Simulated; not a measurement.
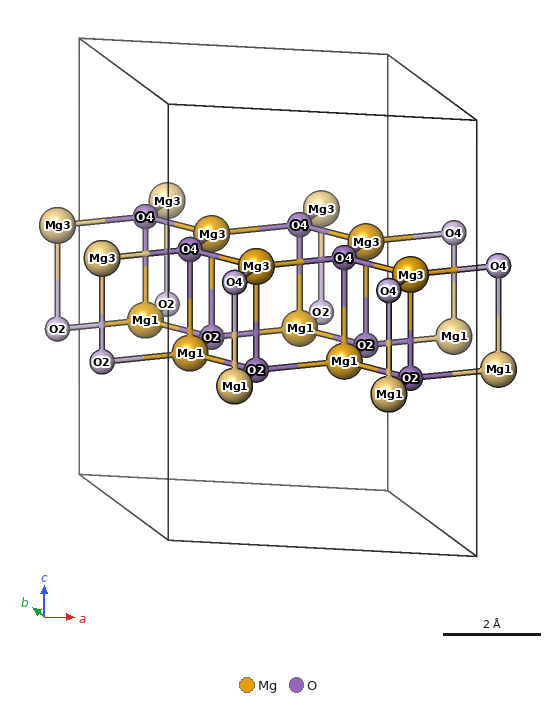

**Figure 1.** The structure as given in the input (ball-and-stick view of the 2 × 2 repeat of the cell, with the vacuum cut short, seen slightly off an axis; neighbours outside the cell are drawn fainter; atoms are numbered from 1 in the order of the input). Near neighbours in the crystal (not all of them lie inside the picture): Mg has 4 O at 1.90 to 2.20 Å; O has 4 Mg at 1.90 to 2.20 Å.

## Single-point calculation, with input and output: MgO

The run: single-point calculation of MgO (slab, 4 atoms in the cell). Method and program: DFT, PBE, dispersion d3bj, plane waves, PAW, PAW set soft_1, no spin polarisation.

Figures and captions count atoms from 1; the log counts them from 0 in places.

Input:
```yaml
crystal:
  lattice:
    - [3.2945171183, 0.0, 0.0]
    - [-1.6472585592, 2.8531355176, 0.0]
    - [0.0, 0.0, 17.5]
  atoms:
    - { symbol: Mg, position: [0.3333333333, 0.6666666667, 0.2571428571] }
    - { symbol: O, position: [0.6666666667, 0.3333333333, 0.2531608149] }
    - { symbol: Mg, position: [0.6666666667, 1.3333333333, 0.3790216635] }
    - { symbol: O, position: [0.3333333333, 1.6666666667, 0.3830090894] }
kpoints:
  mp_grid: { grid: [9, 9, 1], shift: [0.5, 0.5, 0.0] }
hamiltonian:
  xc: pbe
  pseudopotentials: { kind: paw, paw: { folder: soft_1 } }
  dispersion: d3bj
scf:
  occupations: { method: gaussian, width: 0.05 }
output:
  forces: true
  eigenvalues: true
efield:
  axis: 3
  dipole_correction: true
  ramp_width: 0.04
```

Command:
```bash
dft run input.yaml --threads 1 --pin off --max-ram 3072MiB --backend cpu --events-out ev --progress --plain --runs-dir out
```

Output:
```
Warning: crystal.symmetry: narrowed to the stabiliser of the k-point mesh — unitary ops 6 → 2; excluded 4 operations that carry a point of the 9×9×1 mesh (shift [0.5, 0.5, 0]) off the mesh (the run samples exactly the mesh kpoints.mp_grid names, as under crystal.symmetry.detect: false, and its converged state has the mesh's symmetry, not the crystal's; ε∞, the Born charges and the force constants of a linear response (`dielectric:` by the response, `phonons.method: dfpt`) are averaged over those of the crystal's operations that the state keeps within a tolerance, where `mesh_tensors`, `unaveraged_element` or `gamma_mean_max_change_ev_ang2` stands beside them; a row that `dielectric.field_direction` solves alone is averaged likewise, with nothing beside; a Γ-centred mesh of equal divisions is mapped onto itself by every operation and keeps the whole group, as does a half-shifted one under kpoints.further_shifts: images)
Engine: dft, aarch64-unknown-linux-gnu
Pseudopotentials: kind: paw
Pseudopotential: Mg, paw, valence charge 10, recommended cutoff 420 eV (normal), [file]
Pseudopotential: O, paw, valence charge 6, recommended cutoff 420 eV (normal), [file]
Functional definition: PBE
  parameter kappa = 0.804
  parameter beta = 0.06672455060314922
  exchange = pbe_x(kappa = kappa, mu = beta*pi^2/3)
  correlation = pbe_c(beta = beta)
Crystal: 4 atoms, lattice volume = 164.495 Å³
Basis set: ecut = 420 eV, 3287 PW (Γ), exchange–correlation on 48×48×240 points (8 copies of the dense FFT grid, shifted against one another)
Bands: 20, of which v1, the nominal top of the filled ones, is band 16 counted from 1 (15 counted from 0)
Symmetry: 2 space group operations
k-points: 25 of 81 (time reversal used)
Non-local potential: Mg, projectors of the file, l = 0: 3, l = 1: 2, l = 2: 1
Non-local potential: O, projectors of the file, l = 0: 2, l = 1: 2, l = 2: 1
PAW form: soft (Blöchl's): semilocal exchange-correlation on the pseudo side does not see the compensation charge
PAW one-centre angular grid: Mg, 110 points (default); XC on 64 Gauss nodes
PAW one-centre angular grid: O, 110 points (default); XC on 64 Gauss nodes
Initial density: superposition of atomic densities (neutral atoms: chi_scale 0, normalization atom)
Initial wavefunctions: pseudopotential atomic-orbital guess
Functional: x = pbe(κ = 0.804, μ = 0.2195149727645171), c = pbe(β = 0.06672455060314922)
SCF iter   1: F=—  HF=-4993.030212 eV  |F-HF|=—  |Δ(HF+E_count)|=         —  Δρ=9.62e-2  dr2=1.76e1  ethr=3.10e-3  p=-0.000 e·Å  D=-8.42e-6 V/Å  ΔV_dip=0.00 eV  dr2_dipole=1.13e-8  V_vac-E_F(+/−)=9.34/9.34 eV  ⟨swp⟩=7.6  Hψ=2876  notcnv=0
efield: sawtooth ramp at fractional position 0.7981 (placed from the atoms, in the widest stretch of the axis that holds none; the zero of the levels goes with the place), width 0.0400; the density the first Hamiltonian is built on has a dipole p = -0.000 e·Å; the dipole correction subtracts the counter field D = -8.42e-6 V/Å, which shifts the + side's vacuum level by +0.00 eV against the − side's; the planar-averaged density in the ramp window peaks in size at 1.1e-5 e/Å³
preconditioner: auto → none  [insulator: Δε(μ)=7.137 eV  Ē_g=16.090 eV  σ=0.050 eV  W_gap=1.00  n_scr=10 (ndim 8)  ℏωp=11.6 eV  f_vac=0.637  D(μ)=0.00/eV (n_scr^D=0)  ε∞_Penn≈1.5]
SCF iter   2: F=—  HF=-4989.058849 eV  |F-HF|=—  |Δ(HF+E_count)|=    3.97e0  Δρ=7.34e-2  dr2=5.15e0  ethr=3.10e-3  p=-0.000 e·Å  D=-8.71e-5 V/Å  ΔV_dip=0.00 eV  dr2_dipole=1.81e-8  V_vac-E_F(+/−)=3.55/3.55 eV  ⟨swp⟩=4.0  Hψ=1378  notcnv=0
SCF iter   3: F=—  HF=-4987.792049 eV  |F-HF|=—  |Δ(HF+E_count)|=    1.27e0  Δρ=1.33e-2  dr2=2.84e-1  ethr=3.10e-3  p=-0.000 e·Å  D=-2.73e-5 V/Å  ΔV_dip=0.00 eV  dr2_dipole=2.62e-9  V_vac-E_F(+/−)=4.84/4.84 eV  ⟨swp⟩=2.9  Hψ=1034  notcnv=0
SCF iter   4: F=—  HF=-4987.784250 eV  |F-HF|=—  |Δ(HF+E_count)|=   7.80e-3  Δρ=5.62e-3  dr2=1.22e-1  ethr=8.88e-4  p=-0.000 e·Å  D=-1.89e-4 V/Å  ΔV_dip=0.00 eV  dr2_dipole=4.82e-8  V_vac-E_F(+/−)=3.12/3.11 eV  ⟨swp⟩=4.9  Hψ=1300  notcnv=0  defer=1
SCF iter   5: F=—  HF=-4987.760038 eV  |F-HF|=—  |Δ(HF+E_count)|=   2.42e-2  Δρ=3.59e-3  dr2=4.26e-2  ethr=3.81e-4  p=-0.000 e·Å  D=-1.10e-4 V/Å  ΔV_dip=0.00 eV  dr2_dipole=4.41e-9  V_vac-E_F(+/−)=3.38/3.38 eV  ⟨swp⟩=2.9  Hψ=705  notcnv=0
SCF iter   6: F=—  HF=-4987.748263 eV  |F-HF|=—  |Δ(HF+E_count)|=   1.18e-2  Δρ=8.59e-4  dr2=2.92e-3  ethr=1.33e-4  p=-0.000 e·Å  D=-1.32e-4 V/Å  ΔV_dip=0.00 eV  dr2_dipole=1.07e-8  V_vac-E_F(+/−)=3.67/3.67 eV  ⟨swp⟩=3.4  Hψ=832  notcnv=0
SCF iter   7: F=—  HF=-4987.747382 eV  |F-HF|=—  |Δ(HF+E_count)|=   8.81e-4  Δρ=1.01e-4  dr2=4.61e-5  ethr=9.14e-6  p=-0.000 e·Å  D=-1.80e-5 V/Å  ΔV_dip=0.00 eV  dr2_dipole=1.11e-8  V_vac-E_F(+/−)=3.76/3.76 eV  ⟨swp⟩=2.2  Hψ=762  notcnv=0
SCF iter   8: F=—  HF=-4987.747454 eV  |F-HF|=—  |Δ(HF+E_count)|=   7.16e-5  Δρ=2.03e-5  dr2=8.61e-7  ethr=1.44e-7  p=-0.000 e·Å  D=-1.50e-4 V/Å  ΔV_dip=0.00 eV  dr2_dipole=2.34e-8  V_vac-E_F(+/−)=3.77/3.77 eV  ⟨swp⟩=2.5  Hψ=782  notcnv=0
SCF iter   9: F=—  HF=-4987.747454 eV  |F-HF|=—  |Δ(HF+E_count)|=   6.28e-8  Δρ=1.16e-5  dr2=2.23e-7  ethr=3.13e-10  p=-0.000 e·Å  D=-2.96e-5 V/Å  ΔV_dip=0.00 eV  dr2_dipole=3.51e-9  V_vac-E_F(+/−)=3.77/3.77 eV  ⟨swp⟩=10.9  Hψ=3322  notcnv=0
SCF iter  10: F=-4987.747454 eV  HF=-4987.747454 eV  |F-HF|=1.77e-8  |Δ(HF+E_count)|=   4.96e-8  Δρ=3.99e-6  dr2=2.13e-8  ethr=3.13e-10  p=-0.000 e·Å  D=-5.78e-5 V/Å  ΔV_dip=0.00 eV  dr2_dipole=5.16e-10  V_vac-E_F(+/−)=3.77/3.77 eV  ⟨swp⟩=6.1  Hψ=2172  notcnv=0
SCF 1 converged in 10 iterations: F = -4987.747454 eV  dr2 = 2.13e-8
  greatest PAW one-centre occupation: 1.000 electrons in one spin orbital (limit 2), on the Mg atom at site 0 (counted from 0), in its partial waves of l = 1
```

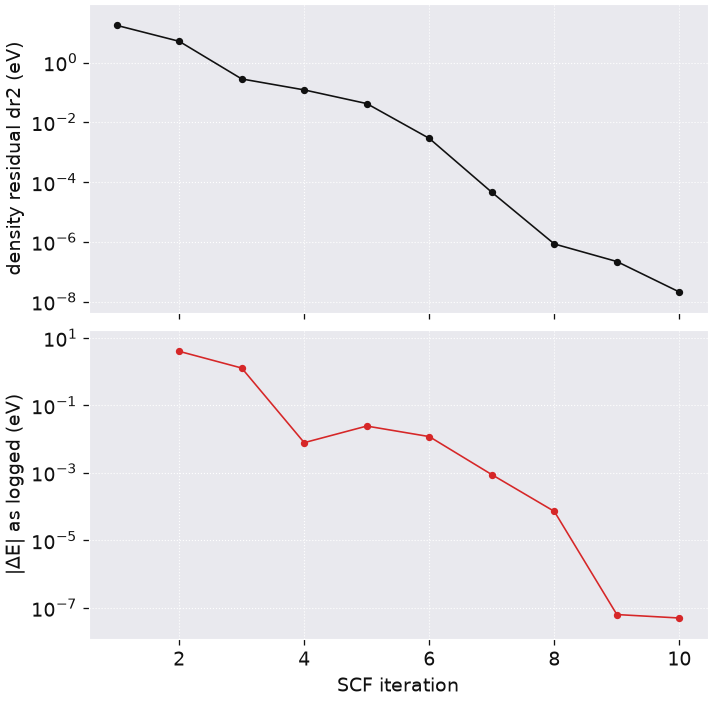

**Figure 2.** Convergence of the self-consistent field: density residual dr2 and size of the energy change against the SCF iteration. The residual falls at every step.

```
SCF converged after 10 iterations
Free energy (F): -4987.747454 eV
Harris-Foulkes:  -4987.747454 eV  (|F-HF|=1.77e-8)
Internal energy: -4987.747454 eV  (E = F + TS)
E sigma→0 (E₀):  -4987.747454 eV
Fermi energy:    -0.747875 eV
Dipole field:    D = -0.000091 V/Å  (p = -0.000083 e·Å, saw-weighted, corrected)
Work function:   Φ+ = 3.7750 eV   Φ− = 3.7735 eV
Levels:          The Fermi level and band energies are counted from a zero that moves with the ramp; work functions are not
--- Per-component energies (eV) ---
  E_band       = -910.460317
  E_kinetic    = 484.982522
  E_local      = -20930.547887  (includes V_loc(G=0)·N_el)
  E_nonlocal   = 494.391604
  E_hartree    = 9733.193912
  E_xc         = -200.011666
  E_vxc        = -256.007994  (∫ρ·V_xc dr)
  E_paw        = -925.851017  (= ΣΔE_a)
  E_vpaw       = -169.667767  (= ΣTr[D̂ρ^β])
  E_aug_tail   = 0.000998  (compensation charges beyond the density's cutoff)
  E_efield     = 0.000000  (sawtooth field / dipole correction)
  E_vefield    = -0.000000  (∫n·V_field dr)
  E_ewald      = 6356.681158
  E_disp       = -0.587076  (pairwise vdW)
  E_smearing   = -0.000000  (= −TS)
  E_closure    = -0.000000  (closes the sum)
  Σ components = -4987.747454   (vs F -4987.747454, Δ=0.00e0)
--- Forces (eV/Å), atoms counted from 1 ---
  atom   1  Mg    -0.00000714     0.00000412     0.00078437
  atom   2  O      0.00001199    -0.00000692     0.00042920
  atom   3  Mg     0.00000714    -0.00000412    -0.00009820
  atom   4  O     -0.00001197     0.00000691    -0.00107364
  max |Σ_I F_I| component: 4.17e-5 eV/Å
--- Band table (eV; the first three rows and the last of 25) ---
  k-point 0: bands = ["-74.3974", "-74.3902", "-41.2546", "-41.2096", "-41.1185", "-41.1171", "-41.1052", "-41.1027", "-18.6283", "-17.9957", "-4.8973", "-3.7319", "-3.4726", "-3.2676", "-3.0917", "-2.9138", "1.3839", "2.2924", "3.2037", "4.3005"]
  k-point 1: bands = ["-74.3965", "-74.3902", "-41.2516", "-41.2131", "-41.1253", "-41.1204", "-41.1132", "-41.1040", "-18.4790", "-17.9260", "-4.8352", "-4.3069", "-3.8189", "-3.4857", "-3.1022", "-2.7389", "2.1941", "2.7311", "3.8207", "4.8264"]
  k-point 2: bands = ["-74.3951", "-74.3904", "-41.2470", "-41.2187", "-41.1344", "-41.1256", "-41.1222", "-41.1058", "-18.2650", "-17.8467", "-5.1407", "-4.7645", "-3.8829", "-3.6419", "-3.1260", "-2.7096", "3.3063", "3.5100", "4.8348", "5.4580"]
  k-point 24: bands = ["-74.3935", "-74.3909", "-41.2407", "-41.2264", "-41.1434", "-41.1340", "-41.1265", "-41.1071", "-18.0171", "-17.8101", "-5.6788", "-5.1030", "-3.7935", "-3.4053", "-3.1156", "-2.9310", "4.7767", "5.5573", "5.7450", "5.7470"]
```

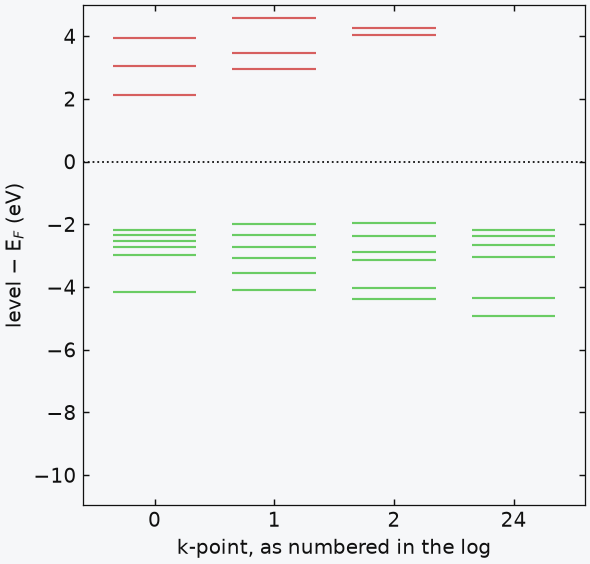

**Figure 3.** Kohn–Sham levels near the Fermi level (dotted) at the few k-points that the log prints; levels within 0.02 eV of each other stand side by side. Among these points the highest filled and lowest empty levels are 4.09 eV apart; the gap on the full mesh, 3.86 eV, has an edge at a point that isn't printed.

Key numbers:

| quantity | value |
| --- | --- |
| outcome | converged |
| electrons treated | 32 |
| free energy | −4987.7475 eV |
| Fermi energy | −0.748 eV |
| gap on the k-point mesh | 3.86 eV |
| largest force (length of the vector) | 0.001 eV/Å |
| hardware | 1 thread of Arm Neoverse V1, 24 GiB of memory available, shared host |
| wall time | 9.4 s |
| peak memory | 0.35 GiB |

Remarks:

Settings chosen away from the usual ones: kpoints.mp_grid.shift set to [0.5, 0.5, 0.0]; basis.ecutwfc removed. Warnings of the run: the k-point mesh lowers the symmetry that the run can use.
